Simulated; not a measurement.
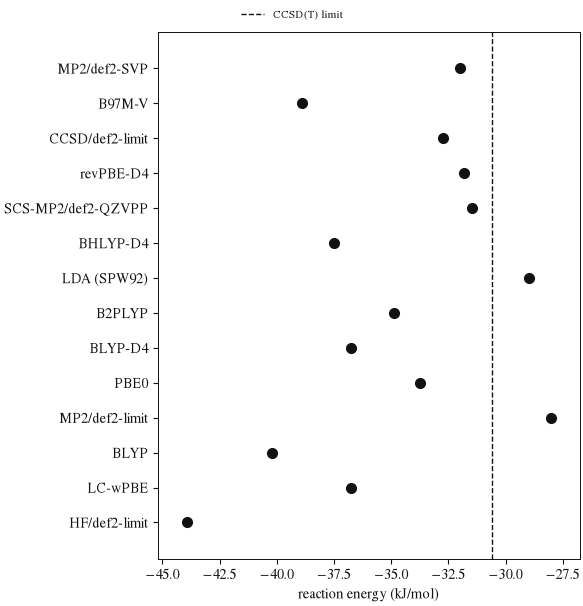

Electronic reaction energy of AlGeH₃O₂ ([OH][GeH]1[O][AlH]1) + HF (F) → AlGeH₂OF ([F][GeH]1[O][AlH]1) + H₂O (O) (SMILES in brackets) at several levels (functionals in def2-TZVPP unless a basis is named), isolated molecules at PBE0-D4 triple-zeta geometries, minima by their frequencies, no zero-point or thermal terms. The line is frozen-core CCSD(T) at the basis limit (MP2 extrapolated from triple and quadruple zeta, plus CCSD(T) less MP2 in a smaller set). B2PLYP holds a correlation term that converges slowly with the basis, so part of the distance to the limit is basis error. No dispersion term is added to B2PLYP, PBE0, BLYP and LC-wPBE. The distance of MP2/def2-SVP and SCS-MP2/def2-QZVPP to the limit includes basis error.

**Which level comes closest to the line (CCSD(T) limit), and which misses most?**

Closest SCS-MP2/def2-QZVPP (−31.5 kJ/mol), against −30.6 kJ/mol; farthest HF/def2-limit (−43.9 kJ/mol).

**What do zero-point energy and temperature add?**

Zero-point change 1.1 kJ/mol; at 298.15 K and 1 bar the CCSD(T) limit plus thermal terms gives an enthalpy of reaction of −29.6 and a free energy of −32.1 kJ/mol (harmonic PBE0-D4 modes, ideal gas).

Known limits of this run: no scalar relativity up to krypton; outer-core shells are correlated without core-valence functions, which makes the correlated values less sure.
